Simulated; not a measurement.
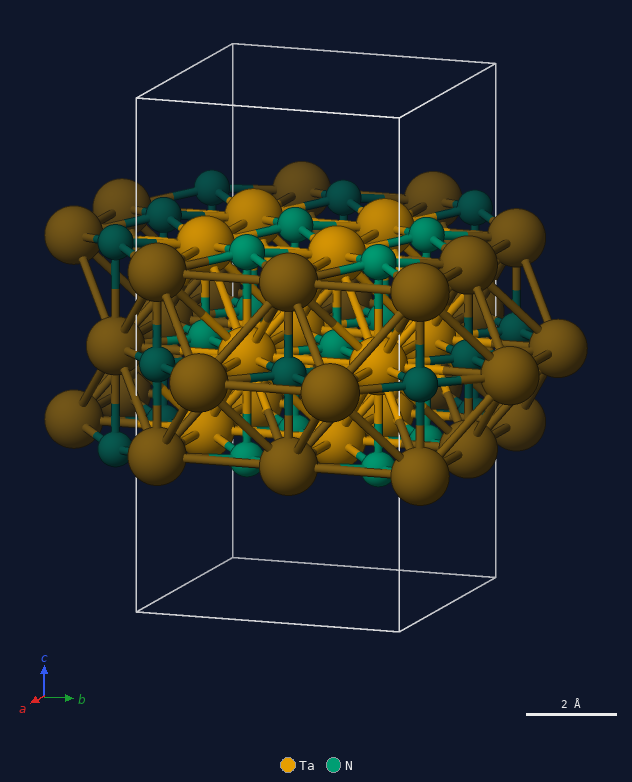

Fig. 1: The structure as given in the input (ball-and-stick view of the 2 × 2 repeat of the cell, with the vacuum cut short, seen slightly off an axis; neighbours outside the cell are drawn fainter). An atom can appear more than once, as a periodic image. Near neighbours in the periodic cell (some may lie outside the picture): Ta has 5 N at 2.10 to 2.22 Å and 8 Ta at 3.05 to 3.12 Å; N has 5 Ta at 2.22 to 2.36 Å; Ta has 6 N at 2.21 to 2.36 Å and 12 Ta at 3.05 to 3.12 Å; N has 6 Ta at 2.10 to 2.21 Å.

## TaN: single-point calculation

- system: TaN (slab, 6 atoms in the cell)
- method: DFT, PBE, norm-conserving pseudopotentials, the program's default files, scalar-relativistic, no spin polarisation

It belongs to a series of runs on one base structure; here: norm-conserving files.

The input:
```yaml
crystal:
  lattice:
    - [3.1233934549, 0.0, 0.0]
    - [0.0, 3.1233934549, 0.0]
    - [0.0, 0.0, 20.4171]
  atoms:
    - { symbol: Ta, position: [0.25, 0.25, 0.3972404933] }
    - { symbol: "N", position: [0.75, 0.75, 0.3844025642] }
    - { symbol: Ta, position: [0.75, 0.75, 0.5000000003] }
    - { symbol: "N", position: [0.25, 0.25, 0.4999999991] }
    - { symbol: Ta, position: [0.25, 0.25, 0.6027595063] }
    - { symbol: "N", position: [0.75, 0.75, 0.6155974368] }
kpoints:
  mp_grid: { grid: [13, 13, 1] }
scf:
  occupations: { method: fermi_dirac, width: 0.08 }
hamiltonian:
  xc: pbe
  pseudopotentials: { kind: nc }
output:
  forces: true
  stress: true
  eigenvalues: true
efield:
  axis: 3
  amplitude: 0
  dipole_correction: true
```

Run on 2 threads of Intel Xeon (Granite Rapids), 64 GiB of memory available, shared host.

Launched with:
```bash
dft run input.yaml --threads 2 --pin off --max-ram 4096MiB --backend cpu --events-out ev --progress --plain --runs-dir out
```

Output:
```
Engine: dft, x86_64-unknown-linux-gnu
Pseudopotentials: kind: nc
Pseudopotential: Ta, nc, valence charge 27, recommended cutoff 1000 eV (normal), Ta.nc.paw
Pseudopotential: N, nc, valence charge 5, recommended cutoff 1240 eV (normal), N.nc.paw
Functional definition: PBE
  parameter kappa = 0.804
  parameter beta = 0.06672455060314922
  exchange = pbe_x(kappa = kappa, mu = beta*pi^2/3)
  correlation = pbe_c(beta = beta)
Crystal: 6 atoms, lattice volume = 199.181 Å³
Basis set: ecut = 1240 eV, 19637 PW (Γ), exchange–correlation on 72×72×480 points (8 copies of the dense FFT grid, shifted against one another)
Bands: 58, of which v1, the nominal top of the filled ones, is band 48 counted from 1 (47 counted from 0)
Symmetry: 8 space group operations
k-points: 28 of 169
Non-local potential: Ta, projectors of the file, l = 0: 2, l = 1: 2, l = 2: 2, l = 3: 2
Non-local potential: N, projectors of the file, l = 0: 2, l = 1: 2
Initial density: superposition of atomic densities (neutral atoms: chi_scale 0, normalization atom)
Initial wavefunctions: pseudopotential atomic-orbital guess
Functional: x = pbe(κ = 0.804, μ = 0.2195149727645171), c = pbe(β = 0.06672455060314922)
SCF iter   1: F=—  HF=-25094.508628 eV  |F-HF|=—  |Δ(HF+E_count)|=         —  Δρ=9.58e-2  dr2=2.88e1  ethr=3.10e-3  p=0.000 e·Å  D=2.28e-13 V/Å  ΔV_dip=-0.00 eV  dr2_dipole=1.69e-7  V_vac-E_F(+/−)=5.96/5.96 eV  ⟨swp⟩=9.0  Hψ=7243  notcnv=0  defer=3
efield: sawtooth ramp at fractional position 0.9500 (placed from the atoms, in the widest stretch of the axis that holds none; the zero of the levels goes with the place), width 0.1000; the density the first Hamiltonian is built on has a dipole p = 0.000 e·Å; the dipole correction subtracts the counter field D = 2.28e-13 V/Å, which shifts the + side's vacuum level by -0.00 eV against the − side's; the planar-averaged density in the ramp window peaks in size at 8.1e-8 e/Å³
preconditioner: auto → LDOS  [metal: Δε(μ)=0.038 eV  Ē_g=21.511 eV  σ=0.080 eV  W_gap=0.12  n_scr=50 (ndim 8)  ℏωp=25.0 eV  f_vac=0.603  D(μ)=3.38/eV (n_scr^D=10)  β→1.0]
SCF iter   2: F=—  HF=-25089.079499 eV  |F-HF|=—  |Δ(HF+E_count)|=    5.43e0  Δρ=6.11e-2  dr2=7.17e0  ethr=3.10e-3  p=0.000 e·Å  D=1.03e-4 V/Å  ΔV_dip=-0.00 eV  dr2_dipole=2.04e-6  V_vac-E_F(+/−)=2.33/2.33 eV  ⟨swp⟩=4.7  Hψ=4336  notcnv=0  defer=19
SCF iter   3: F=—  HF=-25088.022755 eV  |F-HF|=—  |Δ(HF+E_count)|=    1.06e0  Δρ=1.53e-2  dr2=8.16e-1  ethr=3.10e-3  p=0.000 e·Å  D=3.47e-5 V/Å  ΔV_dip=-0.00 eV  dr2_dipole=7.71e-7  V_vac-E_F(+/−)=3.61/3.61 eV  ⟨swp⟩=3.9  Hψ=2998  notcnv=0  defer=20
SCF iter   4: F=—  HF=-25087.907011 eV  |F-HF|=—  |Δ(HF+E_count)|=   1.16e-1  Δρ=3.53e-3  dr2=3.21e-2  ethr=8.50e-4  p=0.000 e·Å  D=3.07e-5 V/Å  ΔV_dip=-0.00 eV  dr2_dipole=1.09e-7  V_vac-E_F(+/−)=3.30/3.30 eV  ⟨swp⟩=3.2  Hψ=2530  notcnv=0  defer=14
SCF iter   5: F=—  HF=-25087.901595 eV  |F-HF|=—  |Δ(HF+E_count)|=   5.42e-3  Δρ=7.06e-4  dr2=1.72e-3  ethr=3.34e-5  p=0.000 e·Å  D=1.18e-5 V/Å  ΔV_dip=-0.00 eV  dr2_dipole=5.04e-8  V_vac-E_F(+/−)=3.34/3.34 eV  ⟨swp⟩=2.7  Hψ=2948  notcnv=0  defer=14
SCF iter   6: F=—  HF=-25087.901596 eV  |F-HF|=—  |Δ(HF+E_count)|=   8.49e-7  Δρ=2.36e-4  dr2=1.26e-4  ethr=1.79e-6  p=0.000 e·Å  D=5.90e-6 V/Å  ΔV_dip=-0.00 eV  dr2_dipole=1.61e-10  V_vac-E_F(+/−)=3.41/3.41 eV  ⟨swp⟩=2.9  Hψ=3153  notcnv=0  defer=14
SCF iter   7: F=—  HF=-25087.901589 eV  |F-HF|=—  |Δ(HF+E_count)|=   7.31e-6  Δρ=6.72e-5  dr2=1.04e-5  ethr=1.31e-7  p=0.000 e·Å  D=8.77e-7 V/Å  ΔV_dip=-0.00 eV  dr2_dipole=2.31e-9  V_vac-E_F(+/−)=3.43/3.43 eV  ⟨swp⟩=3.1  Hψ=3388  notcnv=0  defer=14
SCF iter   8: F=—  HF=-25087.901917 eV  |F-HF|=—  |Δ(HF+E_count)|=   3.28e-4  Δρ=1.90e-5  dr2=9.46e-7  ethr=1.09e-8  p=0.000 e·Å  D=9.59e-7 V/Å  ΔV_dip=-0.00 eV  dr2_dipole=3.01e-10  V_vac-E_F(+/−)=3.43/3.43 eV  ⟨swp⟩=2.4  Hψ=2862  notcnv=0  defer=14
SCF iter   9: F=-25087.901917 eV  HF=-25087.901917 eV  |F-HF|=5.89e-8  |Δ(HF+E_count)|=   7.82e-8  Δρ=8.02e-6  dr2=8.26e-8  ethr=1.04e-10  p=-0.000 e·Å  D=-5.11e-7 V/Å  ΔV_dip=0.00 eV  dr2_dipole=2.72e-10  V_vac-E_F(+/−)=3.43/3.43 eV  ⟨swp⟩=15.2  Hψ=11456  notcnv=0
SCF 1 converged in 9 iterations: F = -25087.901917 eV  dr2 = 8.26e-8
SCF converged after 9 iterations
Free energy (F): -25087.901917 eV
Harris-Foulkes:  -25087.901917 eV  (|F-HF|=5.89e-8)
Internal energy: -25087.800976 eV  (E = F + TS)
E sigma→0 (E₀):  -25087.851446 eV
Entropy (-TS):   -0.100941 eV (-16.823 meV/atom)
Fermi energy:    6.817736 eV
Dipole field:    D = -0.000023 V/Å  (p = -0.000025 e·Å, saw-weighted, corrected)
Work function:   Φ+ = 3.4340 eV   Φ− = 3.4335 eV
Levels:          The Fermi level and band energies are counted from a zero that moves with the ramp; work functions are not
--- Per-component energies (eV) ---
  E_band       = -1515.624792
  E_kinetic    = 11261.972683
  E_local      = -155383.565172  (includes V_loc(G=0)·N_el)
  E_nonlocal   = -5020.550999
  E_hartree    = 75043.665166
  E_xc         = -4307.383831
  E_vxc        = -2460.812876  (∫ρ·V_xc dr)
  E_efield     = 0.000000  (sawtooth field / dipole correction)
  E_vefield    = 0.000000  (∫n·V_field dr)
  E_ewald      = 53318.061177
  E_smearing   = -0.100941  (= −TS)
  E_closure    = 0.000000  (closes the sum)
  Σ components = -25087.901917   (vs F -25087.901917, Δ=0.00e0)
--- Forces (eV/Å), atoms counted from 1 ---
  atom   1  Ta    -0.00000000     0.00000000    -0.01520225
  atom   2  N     -0.00000000    -0.00000000    -0.00247734
  atom   3  Ta     0.00000000     0.00000000     0.00001420
  atom   4  N     -0.00000000     0.00000000    -0.00000595
  atom   5  Ta     0.00000000     0.00000000     0.01522177
  atom   6  N      0.00000000     0.00000000     0.00244516
  max |Σ_I F_I| component: 4.41e-6 eV/Å
--- Stress (GPa, compression-positive) ---
       -6.827370       0.000000       0.000000
        0.000000      -6.827370       0.000000
        0.000000       0.000000       0.060929
  P = ⅓ Tr σ = -4.5313 GPa (-45.313 kbar)
--- Band table (eV; the first three rows and the last of 28) ---
  k-point 0: bands = ["-62.6412", "-62.6378", "-62.2951", "-29.4227", "-29.3238", "-29.0158", "-29.0158", "-28.9441", "-28.9441", "-28.7130", "-28.7130", "-28.6653", "-14.5490", "-14.5347", "-14.5012", "-14.5012", "-14.4996", "-14.4996", "-14.4627", "-14.4623", "-14.4526", "-14.4518", "-14.4051", "-14.4051", "-14.4050", "-14.4050", "-14.1985", "-14.1985", "-14.0797", "-14.0724", "-14.0525", "-14.0381", "-14.0381", "-11.4557", "-9.8317", "-9.7025", "-0.5849", "1.0197", "1.7821", "1.7821", "1.8546", "2.0599", "3.3044", "3.3766", "3.3766", "3.5734", "3.5734", "4.6810", "5.5462", "5.5462", "6.3231", "7.2093", "8.0342", "8.2183", "8.2503", "8.5939", "8.5939", "9.0265"]
  k-point 1: bands = ["-62.6400", "-62.6368", "-62.2942", "-29.4163", "-29.3343", "-29.0327", "-29.0097", "-28.9802", "-28.9412", "-28.7346", "-28.7128", "-28.6556", "-14.5484", "-14.5342", "-14.5026", "-14.5010", "-14.5009", "-14.4994", "-14.4622", "-14.4618", "-14.4528", "-14.4521", "-14.4065", "-14.4064", "-14.4040", "-14.4039", "-14.2004", "-14.1971", "-14.0800", "-14.0719", "-14.0520", "-14.0397", "-14.0380", "-11.3705", "-9.7550", "-9.6217", "-0.6264", "0.7543", "1.3069", "1.5462", "2.0074", "2.2586", "2.5693", "3.0908", "3.2848", "3.3640", "4.0394", "5.0359", "5.5498", "5.6081", "6.3626", "7.4983", "8.1122", "8.3443", "8.6216", "8.7313", "8.8541", "9.4161"]
  k-point 2: bands = ["-62.6368", "-62.6341", "-62.2919", "-29.3986", "-29.3671", "-29.0801", "-29.0686", "-28.9925", "-28.9331", "-28.7893", "-28.7128", "-28.6392", "-14.5469", "-14.5330", "-14.5061", "-14.5046", "-14.5004", "-14.4989", "-14.4607", "-14.4605", "-14.4534", "-14.4528", "-14.4104", "-14.4102", "-14.4010", "-14.4009", "-14.2056", "-14.1932", "-14.0807", "-14.0706", "-14.0503", "-14.0437", "-14.0379", "-11.1284", "-9.5369", "-9.3913", "-0.7604", "-0.0666", "0.9900", "1.0986", "1.6083", "1.8738", "1.9986", "2.4538", "2.6469", "3.7288", "4.7395", "5.6235", "5.7220", "5.7922", "6.4786", "7.9705", "8.2765", "8.5637", "9.3338", "9.5453", "9.5519", "10.0277"]
  k-point 27: bands = ["-62.6046", "-62.6045", "-62.2630", "-29.4157", "-29.4118", "-29.2784", "-29.2733", "-29.2500", "-29.2244", "-28.9974", "-28.9938", "-28.7097", "-14.5346", "-14.5211", "-14.5113", "-14.5111", "-14.5104", "-14.5102", "-14.4630", "-14.4618", "-14.4448", "-14.4448", "-14.4012", "-14.4011", "-14.4007", "-14.4006", "-14.1899", "-14.1892", "-14.0923", "-14.0538", "-14.0517", "-14.0514", "-14.0392", "-10.7236", "-9.2545", "-8.9932", "-0.0304", "-0.0243", "0.1058", "1.4359", "1.4869", "1.7286", "1.9358", "2.2215", "2.4817", "2.6139", "3.5547", "6.7258", "6.7553", "8.2687", "9.9145", "9.9840", "10.1160", "10.1890", "10.3939", "10.4991", "10.4993", "10.8267"]
```

Summary:

```csv
quantity,value
outcome,converged
electrons treated,96
free energy,−25087.9019 eV
Fermi energy,6.818 eV
largest force (length of the vector),0.015 eV/Å
wall time,55 s (CPU time 1.7 min)
peak memory,1.4 GiB
```

Spin–orbit coupling is left out, which matters for Ta.
